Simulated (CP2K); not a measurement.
# Core excitations of 3-acetylthiophene

Where do the core excitations of 3-acetylthiophene lie (S L₂,₃ edge), and which settings decide that?

Main program and level: CP2K 2026.2; linear-response TDDFT with core-valence separation, all-electron GAPW.

## (1) Set-up

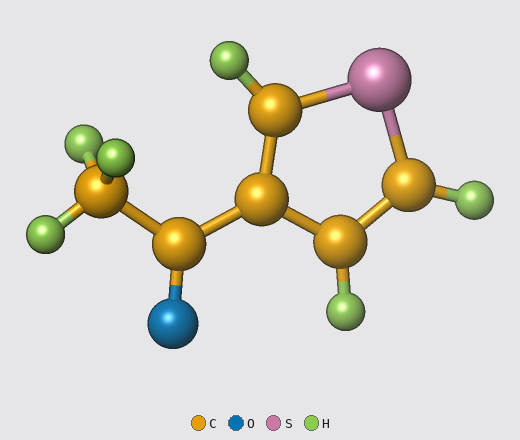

The starting structure, seen tilted (carbon orange, oxygen blue, sulfur pink, hydrogen green).

Bond lengths: C1–C2 1.509 Å, C2–O3 1.231 Å, C2–C4 1.468 Å, C4–C5 1.438 Å, C5–C6 1.377 Å, C6–S7 1.707 Å, C4–C8 1.384 Å, S7–C8 1.713 Å, C1–H9 1.094 Å, C1–H10 1.093 Å, C1–H11 1.093 Å, C5–H12 1.085 Å, C6–H13 1.082 Å, C8–H14 1.081 Å. Angles: C1–C2–O3 120.1°, C1–C2–C4 119.0°, O3–C2–C4 120.8°, C2–C1–H9 109.5°, C2–C1–H10 110.1°, C2–C1–H11 110.1°, H9–C1–H10 108.4°, H9–C1–H11 108.4°, H10–C1–H11 110.4°, C2–C4–C5 124.5°, C2–C4–C8 125.2°, C5–C4–C8 110.3°, C4–C5–C6 113.0°, C4–C5–H12 123.8°.

## (2) Geometry

The start structure is a rough guess, built from the bonding pattern.

File run.inp:

```
&GLOBAL
  PROJECT mol
  RUN_TYPE GEO_OPT
  PRINT_LEVEL LOW
  PREFERRED_DIAG_LIBRARY SCALAPACK
&END GLOBAL
&MOTION
  &GEO_OPT
    OPTIMIZER BFGS
    MAX_ITER 60
    MAX_FORCE 6.0E-4
    MAX_DR 6.0E-3
    RMS_DR 3.0E-3
  &END GEO_OPT
&END MOTION
&FORCE_EVAL
  &DFT
    BASIS_SET_FILE_NAME BASIS_MOLOPT_UZH
    POTENTIAL_FILE_NAME POTENTIAL_UZH
    CHARGE 0
    &MGRID
      CUTOFF 320
      REL_CUTOFF 40
    &END MGRID
    &SCF
      EPS_SCF 1.0E-6
      MAX_SCF 60
    &END SCF
    &XC
      &XC_FUNCTIONAL PBE
      &END XC_FUNCTIONAL
    &END XC
  &END DFT
  &SUBSYS
    &CELL
      ABC 14 14 14
      PERIODIC XYZ
    &END CELL
    &TOPOLOGY
      &CENTER_COORDINATES
      &END CENTER_COORDINATES
    &END TOPOLOGY
    &COORD
      C    -2.256700    0.221300   -0.158100
      C    -1.090300   -0.625400    0.288100
      O    -1.287800   -1.714900    0.826100
      C     0.274000   -0.130000    0.070500
      C     1.466700   -0.838100    0.448200
      C     2.620100   -0.155800    0.133200
      S     2.288800    1.340800   -0.618600
      C     0.599400    1.076700   -0.523100
      H    -3.192900   -0.293600    0.078300
      H    -2.213800    0.379500   -1.238900
      H    -2.248000    1.179400    0.368400
      H     1.464000   -1.809300    0.931500
      H     3.641500   -0.465500    0.309000
      H    -0.065000    1.834900   -0.914500
    &END COORD
    &KIND C
      BASIS_SET TZV2P-MOLOPT-PBE-GTH-q4
      POTENTIAL GTH-PBE-q4
    &END KIND
    &KIND O
      BASIS_SET TZV2P-MOLOPT-PBE-GTH-q6
      POTENTIAL GTH-PBE-q6
    &END KIND
    &KIND S
      BASIS_SET TZV2P-MOLOPT-PBE-GTH-q6
      POTENTIAL GTH-PBE-q6
    &END KIND
    &KIND H
      BASIS_SET TZV2P-MOLOPT-PBE-GTH-q1
      POTENTIAL GTH-PBE-q1
    &END KIND
  &END SUBSYS
&END FORCE_EVAL
```

Command:

```sh
> OMP_NUM_THREADS=2 cp2k.psmp -i run.inp -o run.out
```

Numbers of over 12 decimals in the logs are rounded to 6 here.

The log of the run:

```text
 [... set-up and first SCF ...]
    19 DIIS/Diag.  0.71E-06    1.4     0.00000062       -63.9103337440 -2.23E-12
  *** SCF run converged in    19 steps ***
  Electronic density on regular grids:        -41.9999999990        0.0000000010
  Core density on regular grids:               41.9999999969       -0.0000000031
  Total charge density on r-space grids:       -0.0000000022
  Total charge density g-space grids:          -0.0000000022
  Overlap energy of the core charge distribution:               3.11199e-06
[...]
Total charge density on r-space grids:        0.0000000178
  Total charge density g-space grids:           0.0000000178
  Overlap energy of the core charge distribution:               2.92699e-06
  Self energy of the core charge distribution:               -154.142722
  Core Hamiltonian energy:                                     45.113442
  Hartree energy:                                              63.406749
  Exchange-correlation energy:                                -18.289214
  Total energy:                                               -63.911743
 ENERGY| Total FORCE_EVAL ( QS ) energy [hartree]            -63.911743
```

Elapsed: 3.4 min, on 2 threads of Arm Neoverse V1, shared host; peak memory 1.5 GiB; 6.4 min of CPU time.

The optimisation converged. Bond lengths (Å): C1–C2 1.516, C2–O3 1.233, C2–C4 1.484, C4–C5 1.431, C4–C8 1.387, C5–C6 1.370, C6–S7 1.727, S7–C8 1.708, C–H 1.085 to 1.100.

## (3) S L₂,₃ edge, PBEh(45%), aug-cc-pVDZ

One atom of each bonding pattern is excited: S7 (bonded to 2 C).

File run.inp:

```
&GLOBAL
  PROJECT mol
  RUN_TYPE ENERGY
  PRINT_LEVEL LOW
  PREFERRED_DIAG_LIBRARY SCALAPACK
&END GLOBAL
&FORCE_EVAL
  &DFT
    BASIS_SET_FILE_NAME EMSL_BASIS_SETS
    POTENTIAL_FILE_NAME POTENTIAL
    AUTO_BASIS RI_XAS MEDIUM
    CHARGE 0
    &MGRID
      CUTOFF 300
      REL_CUTOFF 50
      NGRIDS 5
    &END MGRID
    &QS
      METHOD GAPW
    &END QS
    &POISSON
      PERIODIC NONE
      PSOLVER WAVELET
    &END POISSON
    &SCF
      SCF_GUESS ATOMIC
      EPS_SCF 1.0E-07
      MAX_SCF 60
    &END SCF
    &RELATIVISTIC
      METHOD ZORA
      ZORA_TYPE MP
      TRANSFORMATION ATOM
    &END RELATIVISTIC
    &XC
      &XC_FUNCTIONAL
        &HYB_GGA_XC_PBEH
          _BETA 0.45
        &END HYB_GGA_XC_PBEH
      &END XC_FUNCTIONAL
      &HF
        FRACTION 0.45
        &MEMORY
          MAX_MEMORY 4800
        &END MEMORY
      &END HF
    &END XC
    &XAS_TDP
      &DONOR_STATES
        DEFINE_EXCITED BY_INDEX
        ATOM_LIST 7
        STATE_TYPES 2p
        N_SEARCH 12
        LOCALIZE
      &END DONOR_STATES
      TAMM_DANCOFF T
      N_EXCITED 16
      EXCITATIONS RCS_SINGLET
      EXCITATIONS RCS_TRIPLET
      SOC
      GRID S 150 200
      &KERNEL
        RI_REGION 3
        &XC_FUNCTIONAL
          &HYB_GGA_XC_PBEH
            _BETA 0.45
          &END HYB_GGA_XC_PBEH
        &END XC_FUNCTIONAL
        &EXACT_EXCHANGE
          FRACTION 0.45
        &END EXACT_EXCHANGE
      &END KERNEL
    &END XAS_TDP
    &LOCALIZE
    &END LOCALIZE
  &END DFT
  &SUBSYS
    &CELL
      ABC 15 15 15
      PERIODIC NONE
    &END CELL
    &TOPOLOGY
      &CENTER_COORDINATES
      &END CENTER_COORDINATES
    &END TOPOLOGY
    &COORD
      C    -2.257364    0.215288   -0.154314
      C    -1.084276   -0.638327    0.286224
      O    -1.261777   -1.738771    0.814107
      C     0.288501   -0.118932    0.065915
      C     1.463499   -0.840100    0.450141
      C     2.618905   -0.170061    0.143515
      S     2.288342    1.345228   -0.615179
      C     0.600730    1.095008   -0.527820
      H    -3.188180   -0.306386    0.087345
      H    -2.215209    0.406975   -1.236328
      H    -2.241037    1.191327    0.351825
      H     1.421049   -1.812952    0.933180
      H     3.646507   -0.474562    0.316972
      H    -0.079690    1.846267   -0.915583
    &END COORD
    &KIND C
      BASIS_SET aug-cc-pVDZ
      POTENTIAL ALL
    &END KIND
    &KIND O
      BASIS_SET aug-cc-pVDZ
      POTENTIAL ALL
    &END KIND
    &KIND S
      BASIS_SET aug-cc-pVDZ
      POTENTIAL ALL
    &END KIND
    &KIND H
      BASIS_SET aug-cc-pVDZ
      POTENTIAL ALL
    &END KIND
  &END SUBSYS
&END FORCE_EVAL
```

The log of the run:

```text
[banner, memory and clock lines left out]
 [... set-up lines ...]
 [... banner ...]
 TOTAL NUMBERS AND MAXIMUM NUMBERS
  Total number of            - Atomic kinds:                                   4
                             - Atoms:                                         14
                             - Shell sets:                                    94
                             - Shells:                                       104
                             - Primitive Cartesian functions:                185
                             - Cartesian basis functions:                    258
                             - Spherical basis functions:                    242
  Maximum angular momentum of the orbital basis functions:                     2
 SCF PARAMETERS         Density guess:                                    ATOMIC
                        max_scf:                                              60
                        max_scf_history:                                       0
                        max_diis:                                              4
                        eps_scf:                                        1.00E-07
                        eps_scf_history:                                0.00E+00
                        eps_diis:                                       1.00E-01
                        eps_eigval:                                     1.00E-05
                        level_shift [a.u.]:                             0.000000
                        Mixing method:                           DIRECT_P_MIXING
                        No outer SCF
 Extrapolation method: initial_guess
 Number of electrons:                                                         66
 Number of occupied orbitals:                                                 33
 Number of molecular orbitals:                                                33
 Number of orbital functions:                                                242
 Number of independent orbital functions:                                    242
 SCF WAVEFUNCTION OPTIMIZATION
  Step     Update method      Time    Convergence         Total energy    Change
     1 P_Mix/Diag. 0.40E+00   36.0     4.11284698      -709.3333906735 -7.09E+02
     2 P_Mix/Diag. 0.40E+00    5.3     2.10818977      -708.1086702597  1.22E+00
     3 P_Mix/Diag. 0.40E+00    5.3     0.95654731      -707.5519960601  5.57E-01
     4 P_Mix/Diag. 0.40E+00    5.4     0.52376135      -707.2847547021  2.67E-01
     5 P_Mix/Diag. 0.40E+00    5.5     0.31049211      -707.1491963956  1.36E-01
     6 P_Mix/Diag. 0.40E+00    5.3     0.18351515      -707.0770739810  7.21E-02
     7 P_Mix/Diag. 0.40E+00    5.4     0.10808510      -707.0372405091  3.98E-02
     8 P_Mix/Diag. 0.40E+00    5.4     0.06339009      -707.0146334613  2.26E-02
     9 DIIS/Diag.  0.13E-02    5.3     0.07402686      -707.0015593991  1.31E-02
    10 DIIS/Diag.  0.20E-03    5.4     0.00026760      -706.9827208427  1.88E-02
    11 DIIS/Diag.  0.13E-03    5.4     0.00053079      -706.9827209129 -7.03E-08
    12 DIIS/Diag.  0.12E-03    5.3     0.00035917      -706.9827209400 -2.71E-08
    13 DIIS/Diag.  0.21E-04    5.4     0.00003024      -706.9827209625 -2.26E-08
    14 DIIS/Diag.  0.12E-04    5.4     0.00000881      -706.9827209628 -2.29E-10
    15 DIIS/Diag.  0.19E-05    5.5     0.00000756      -706.9827209629 -9.40E-11
    16 DIIS/Diag.  0.51E-06    5.4     0.00000175      -706.9827209629 -5.46E-12
    17 DIIS/Diag.  0.40E-06    5.4     0.00000036      -706.9827209629  6.82E-13
    18 DIIS/Diag.  0.29E-06    5.4     0.00000032      -706.9827209629  0.00E+00
    19 DIIS/Diag.  0.12E-06    5.3     0.00000012      -706.9827209629 -1.14E-13
    20 DIIS/Diag.  0.64E-07    5.4     0.00000003      -706.9827209629 -6.82E-13
  *** SCF run converged in    20 steps ***
  Electronic density on regular grids:        -46.0435844900       19.9564155100
  Core density on regular grids:               66.0000000000       -0.0000000000
  Hard and soft densities (Lebedev):         -332.6705913103     -312.7141762552
  Total Rho_soft + Rho1_hard - Rho1_soft      -65.9999995451
  Total charge density (r-space):               0.0000004549
  Total Rho_soft + Rho0_soft (g-space):         0.0000005443
  Overlap energy of the core charge distribution:               1.07018e-05
  Self energy of the core charge distribution:               -427.992936
  Core Hamiltonian energy:                                   -277.850864
  Hartree energy:                                             141.631739
  Exchange-correlation energy:                                -12.829873
  Hartree-Fock Exchange energy:                               -29.897930
  GAPW| Exc from hard and soft atomic rho1:                   -25.866994
  GAPW| local Eh = 1 center integrals:                        -74.175874
  Total energy:                                              -706.982721
  !===========================================================================!
  !                              XAS TDP                                      !
  !    Starting TDDFPT driven X-rays absorption spectroscopy calculations     !
  !===========================================================================!
  # Create and initialize the XAS_TDP environment
 LOCALIZE| The spread relative to a set of orbitals is computed
 LOCALIZE| Orbitals to be localized: Those with index between          1 and       12
 LOCALIZE| Spread defined by the Berry phase operator
 LOCALIZE| Optimal unitary transformation generated by Jacobi algorithm
  XAS_TDP| Reference calculation: Restricted Closed-Shell Kohn-Sham
  XAS_TDP| Tamm-Dancoff Approximation (TDA): On
  XAS_TDP| Transition Dipole Representation: VELOCITY
  XAS_TDP| EPS_PGF_XAS: 1.0E-05 (= EPS_PGF_ORB)
  XAS_TDP| EPS_FILTER: 1.0E-10
  XAS_TDP| Radial Grid(s) Info: Kind,  na,  nr
                                   S, 150, 200
  XAS_TDP| RI Region's Radius:  3.00 Ang
  XAS_TDP| XC Kernel Functional(s) used for the kernel:
 [... set-up lines ...]
  XAS_TDP| Exact Exchange Kernel: Yes
  EXACT_EXCHANGE| Scale: 0.450
  EXACT_EXCHANGE| Potential : Coulomb
  EXACT_EXCHANGE| EPS_SCREENING: 1.0E-08
  XAS_TDP| Overlap matrix occupation:  1.00
  # Localizing core orbitals for better identification
    Spread Functional     sum_in -w_i ln(|z_in|^2)    sum_in w_i(1-|z_in|^2)
                          sum_in w_i(1-|z_in|^2)/n
    Initial Spread (Berry) :                 1.6932156175        1.6904397495
                                             0.1408699791
    Localization by iterative Jacobi rotation
    Localization  for spin   1 converged in   1725 iterations
    Spread Functional     sum_in -w_i ln(|z_in|^2)    sum_in w_i(1-|z_in|^2)
                          sum_in w_i(1-|z_in|^2)/n
    Total Spread (Berry) :                   1.4525348999        1.4507313702
                                             0.1208942809
  # Diagonalize localized MOs wrt the KS matrix in the subspace of each excited
    atom for better donor state identification.
  # Assign the relevant subset of the   12  lowest energy MOs to excited atoms
                    Associated    Associated        Distance to   MO spread (Ang^2)
  Spin  MO index    atom index     atom kind    MO center (Ang)   -w_i ln(|z_ij|^2)
     1         1             7             S          5.466E-06           3.566E-03
     1         9             7             S          1.941E-03           7.645E-02
     1        10             7             S          1.169E-04           6.825E-02
     1        11             7             S          1.850E-03           6.819E-02
     1        12             7             S          3.916E-05           6.808E-02
  # Integrating the xc kernel on the atomic grids ...
      Excited atom, natoms in RI_REGION:
                 7                    7
  # Computing the RI 3-center Coulomb integrals ...
  # Computing the RI 3-center Exchange integrals for batch    1(/   1) of 1 atoms of kind: S
  # Start of calculations for donor state of type 2p for atom   7 of kind S
    The following localized MO(s) have been associated with the donor state(s)
    based on the overlap with the components of a minimal STO basis:
                                             Spin   MO index     overlap(sum)
                                                1         10          1.66219
                                                1         11          1.57465
                                                1         12          1.35534
    The next best overlap for spin 1 is 0.01760 for MO with index    9
    Mulliken population analysis retricted to the associated MO(s) yields:
                                                  Spin  MO index     charge
                                                     1        10      1.004
                                                     1        11      1.002
                                                     1        12      1.000
    Calculations done:
    First singlet XAS excitation energy (eV):                164.535569
    First triplet XAS excitation energy (eV):                164.298458
    First SOC XAS excitation energy (eV):                    163.975220
  !===========================================================================!
  !     End of TDDFPT driven X-rays absorption spectroscopy calculations      !
  !===========================================================================!
 ENERGY| Total FORCE_EVAL ( QS ) energy [hartree]           -706.982721
```

Wall time 2.5 min (2 threads); peak memory 3.4 GiB.

242 basis functions. The leading line of an atom is its first one with 35 % of the strongest within 2.5 eV of its lowest line over the strength cut. The first lines with a strength over 0.0003, states within 0.01 eV together:

```csv
atom,energy (eV),states,"strength, one atom"
S7 (bonded to 2 C),164.15,1,0.0003
,164.62,1,0.0022
,164.90,1,0.0018
,165.69,2,0.0017
,166.01,1,0.0038
,166.32,1,0.0007
,166.37,4,0.0006
```

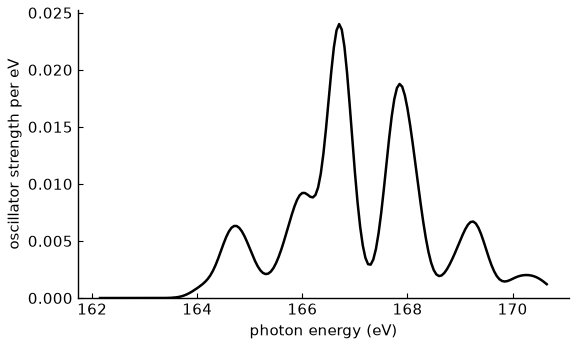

The S L₂,₃ spectrum of all atoms, Gaussian full width 0.5 eV.

## (4) GW2X correction, S L₂,₃ edge

Changed: GW2X switched on. The orbitals of the earlier run with this functional and basis are copied in, so most of the SCF is skipped.

run.inp: that of step 3 with these lines changed.

```diff
@@ -25,3 +25,3 @@
     &SCF
-      SCF_GUESS ATOMIC
+      SCF_GUESS RESTART
       EPS_SCF 1.0E-07
@@ -72,2 +72,4 @@
       &END KERNEL
+      &GW2X
+      &END GW2X
     &END XAS_TDP
```

The log of the run:

```text
 [... SCF ...]
 Total energy:                                              -706.982721
 [...]
  # Start of calculations for donor state of type 2p for atom   7 of kind S
    The following localized MO(s) have been associated with the donor state(s)
    based on the overlap with the components of a minimal STO basis:
                                             Spin   MO index     overlap(sum)
                                                1         10          1.66219
                                                1         11          1.57465
                                                1         12          1.35534
    The next best overlap for spin 1 is 0.01760 for MO with index    9
    Mulliken population analysis retricted to the associated MO(s) yields:
                                                  Spin  MO index     charge
                                                     1        10      1.004
                                                     1        11      1.002
                                                     1        12      1.000
    - GW2X correction for donor MO with spin  1 and MO index   10:
                             iteration                convergence (eV)
                                     1                        9.121432
                                     2                        1.207738
                                     3                        0.009053
      Final GW2X shift for this donor MO (eV):   2.887565
    - GW2X correction for donor MO with spin  1 and MO index   11:
                             iteration                convergence (eV)
                                     1                        9.127770
[...]
Final GW2X shift for this donor MO (eV):   2.951750
    - GW2X correction for donor MO with spin  1 and MO index   12:
                             iteration                convergence (eV)
[...]
2                        1.224843
                                     3                        0.009325
      Final GW2X shift for this donor MO (eV):   2.943202
    Calculations done:
    First singlet XAS excitation energy (eV):                167.484899
    First triplet XAS excitation energy (eV):                167.239784
    First SOC XAS excitation energy (eV):                    166.914474
    Ionization potentials for XPS (GW2X + SOC):              172.681958
                                                             171.631319
                                                             171.539227
  !===========================================================================!
  !     End of TDDFPT driven X-rays absorption spectroscopy calculations      !
  !===========================================================================!
 ENERGY| Total FORCE_EVAL ( QS ) energy [hartree]           -704.827768
```

It took 50 s on 2 threads; peak memory 3.6 GiB.

The closing ENERGY line (-704.828 Ha) differs from the SCF total energy (-706.983 Ha); it is printed after the GW2X step and isn't used here.

The lowest line over the strength cut lies at 167.07 eV, against 164.15 eV (PBEh(45%), aug-cc-pVDZ).

Core ionisation energies at this level: S7 171.54/171.63/172.68 eV; the 2p½ level lies 1.10 eV above the 2p3/2 pair.

(Part 1 of 2 ends here.)

[Banner, clock and machine lines of the logs are left out without a mark of their own.]

[Logs are printed without paths, hosts, clocks, repeated set-up lines and the standing remarks that a program may print on its own settings, such as how far it seeks lower states.]

[Hosts, paths, dates, database ids (printed as entryN), source tags and the programs' standing remarks are cut or masked in the printed files.]
